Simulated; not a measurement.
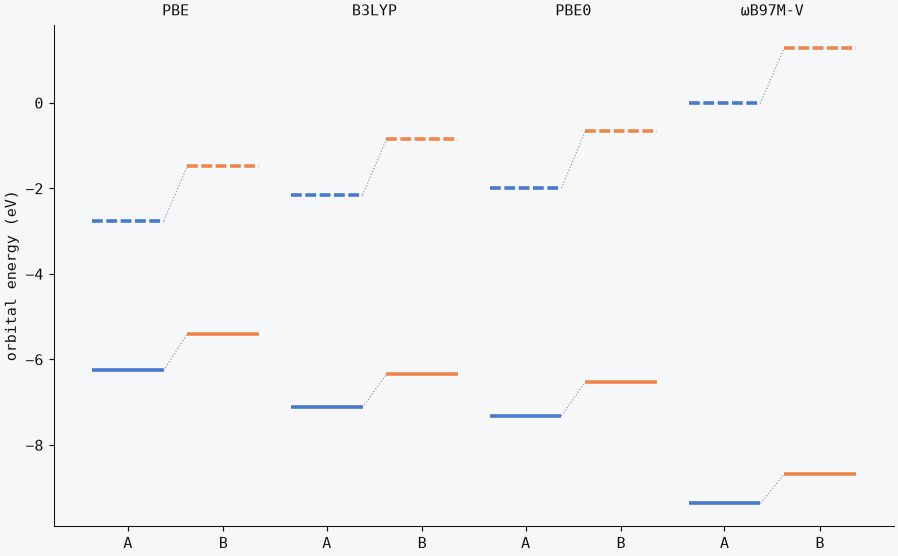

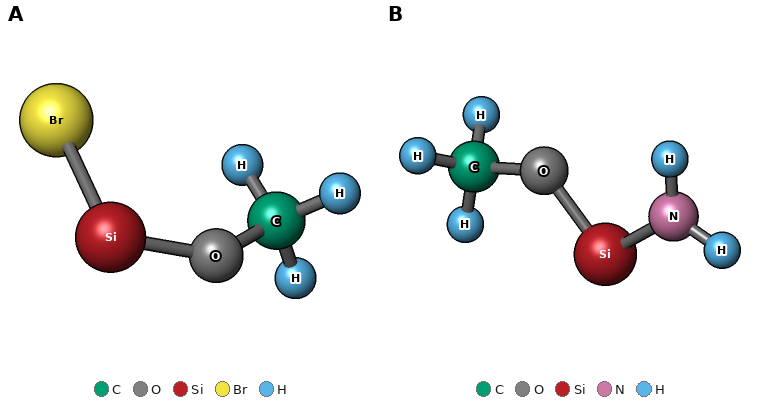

One change: A, CH₃BrOSi (SMILES CO[Si]Br), becomes B, CH₅NOSi (SMILES CO[Si]N). Br on Si is replaced by NH₂. HOMO (solid) and LUMO (dashed) computed in def2-TZVPP at PBE0-D4/def2-TZVP geometries, both minima by their frequencies, gas phase. Empty levels above zero depend strongly on the basis.

What does the change do to HOMO and LUMO?

PBE: the HOMO rises by 0.85 eV, the LUMO rises by 1.30 eV, and the separation goes from 3.49 to 3.93 eV. B3LYP: the HOMO rises by 0.77 eV, the LUMO rises by 1.31 eV, and the separation goes from 4.96 to 5.50 eV. PBE0: the HOMO rises by 0.79 eV, the LUMO rises by 1.33 eV, and the separation goes from 5.32 to 5.86 eV. ωB97M-V: the HOMO rises by 0.68 eV, the LUMO rises by 1.30 eV, and the separation goes from 9.35 to 9.97 eV.

Do the functionals agree on the effect?

They agree on the direction for both levels; the HOMO shift lies between 0.68 and 0.85 eV and the LUMO shift between 1.30 and 1.33 eV, while the separations themselves differ by up to 6.0 eV between functionals.

Caveats: one conformer of each flexible molecule.
